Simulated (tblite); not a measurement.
**Frequency calculation, with input and output: C₂H₆AlS**

System: C₂H₆AlS, multiplicity 2, SMILES [CH3][Al]([CH3])[S].
Method: GFN1-xTB, U-SCC (tblite 0.8.0).

The geometry was optimised with GFN1-xTB.

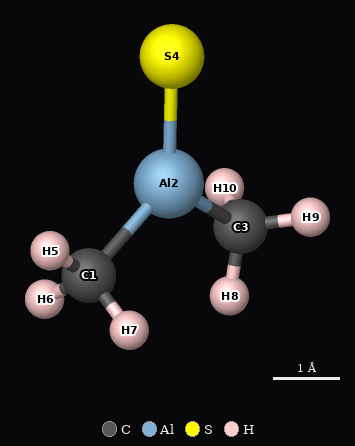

*The structure as given in the input (ball-and-stick view, seen at a tilt; atoms are numbered from 1 in the order of the input). Sticks mark near contacts.*

Bond lengths as drawn: Al–C 2.01 to 2.02 Å, Al–S 2.09 Å and C–H 1.09 Å.

**The input (run.py)**
```python
import json
import numpy as np
from tblite.interface import Calculator
from tblite.interface import symbols_to_numbers
from ase.data import atomic_masses

symbols = list(map(str, np.loadtxt("geom.xyz", skiprows=2, usecols=0, dtype=str, ndmin=1)))
numbers = np.array(symbols_to_numbers(symbols))
positions = np.loadtxt("geom.xyz", skiprows=2, usecols=(1, 2, 3), ndmin=2) / 0.5291772

calc = Calculator("GFN1-xTB", numbers, positions, charge=0, uhf=1)
calc.set("verbosity", 0)
calc.set("accuracy", 0.01)
calc.add("spin-polarization", 1.0)
res = calc.singlepoint()
h = 0.005  # bohr
n = positions.size
H, D = np.zeros((n, n)), np.zeros((n, 3))
for a in range(n):
    g, d = [], []
    for sign in (1, -1):
        x = positions.ravel().copy()
        x[a] += sign * h
        calc.update(x.reshape(-1, 3))
        y = calc.singlepoint()
        g.append(y.get('gradient').ravel())
        d.append(y.get('dipole'))
    H[a], D[a] = (g[0] - g[1]) / (2 * h), (d[0] - d[1]) / (2 * h)
mass = np.repeat(atomic_masses[numbers], 3)
H = (H + H.T) / 2 / np.sqrt(np.outer(mass, mass))
# project out translations and rotations
com = positions - atomic_masses[numbers] @ positions / atomic_masses[numbers].sum()
T = [np.tile(v, len(numbers)) for v in np.eye(3)] + [np.cross(com, v).ravel() for v in np.eye(3)]
U, sv, _ = np.linalg.svd((np.array(T) * np.sqrt(mass)).T)
Q = U[:, (sv > 1e-3 * sv.max()).sum():]
w, V = np.linalg.eigh(Q.T @ H @ Q)
freq = np.sign(w) * np.sqrt(np.abs(w)) * 5140.487
inten = (((Q @ V).T / np.sqrt(mass)) @ D) ** 2
inten = inten.sum(axis=1) * 974.88
print(f"E = {res.get('energy'):.8f} Eh, max gradient {np.abs(res.get('gradient')).max():.2e} Eh/bohr")
print("mode   frequency/cm^-1   IR/(km/mol)")
for i, (v, s) in enumerate(zip(freq, inten), 1):
    print(f"{i:4d} {v:14.2f} {s:14.3f}")
zpe = freq[freq > 0].sum() / 2 / 219474.63
print(f"imaginary modes: {(freq < -10).sum()}, zero-point energy {zpe:.6f} Eh = {zpe * 627.5095:.4f} kcal/mol")
out = {k: np.asarray(res.get(k)).tolist() for k in ("energy", "gradient", "charges", "dipole", "orbital-energies", "orbital-occupations")}
out.update(symbols=symbols, positions=(positions * 0.529177210903).tolist(), frequencies=freq.tolist(), intensities=inten.tolist(), zpe=zpe)
json.dump(out, open("results.json", "w"))
```

**File geom.xyz**
```
10
start geometry
C     -0.724184     1.364888    -0.757263
Al    -0.246717    -0.581471    -0.481046
C      0.914332    -0.918727     1.125693
S     -0.945138    -2.041719    -1.798062
H     -1.361505     1.526163    -1.627743
H     -1.241355     1.724738     0.136984
H      0.202335     1.933092    -0.881635
H      1.177215    -0.003992     1.660114
H      1.836455    -1.415623     0.808134
H      0.388562    -1.587351     1.814825
```

Command:
```bash
python run.py
```

**What the program printed**
```
E = -12.42102018 Eh, max gradient 2.11e-05 Eh/bohr
mode   frequency/cm^-1   IR/(km/mol)
   1         -43.84          0.144
   2          70.21          0.043
   3          92.18          2.075
   4         133.16         11.755
   5         142.20          0.378
   6         432.11          6.064
   7         496.31         30.250
   8         513.03          1.499
   9         544.88         21.461
  10         554.06        172.745
  11         586.83         24.163
  12         606.17          6.596
  13        1106.05        103.408
  14        1140.86        111.607
  15        1407.49         12.744
  16        1414.59          5.290
  17        1418.87         12.087
  18        1419.22          5.264
  19        2953.74         54.270
  20        2957.20         67.508
  21        2993.57         21.485
  22        2999.88         23.996
  23        3021.02         30.384
  24        3029.15         18.667
imaginary modes: 1, zero-point energy 0.068420 Eh = 42.9340 kcal/mol
```

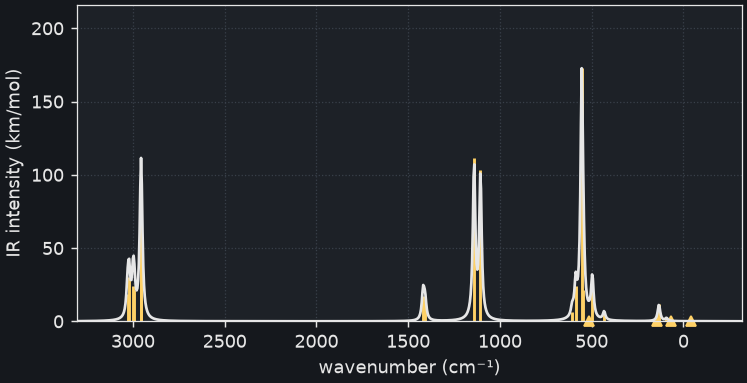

*Harmonic infrared spectrum, unscaled: sticks (degenerate modes added up, dark ones marked on the axis) with a Lorentzian envelope of 16 cm⁻¹ full width, scaled to the tallest stick; imaginary modes are drawn at negative wavenumbers.*

24 modes from 44i to 3029 cm⁻¹, 1 imaginary beyond 8i (44i cm⁻¹): not a clean minimum; so soft a mode can be a shallow saddle, an incomplete relaxation or noise of the force constants. The strongest line is at 554 cm⁻¹ (173 km/mol).

**Key numbers**

| quantity | value |
| --- | --- |
| outcome | converged |
| total energy | −12.421020 hartree |
| basis functions | 38 |
| largest force | 0.001 eV/Å |
| zero-point energy | 0.068420 hartree |
| dipole moment | 4.22 D |
| wavenumbers, lowest and highest | 44i and 3029 cm⁻¹ |
| hardware | 1 thread of Intel Xeon @ 2.50GHz (Skylake/Cascade Lake), 189 GiB of memory available, shared host |
| wall time | 2.1 s |
| peak memory | 0.067 GiB |
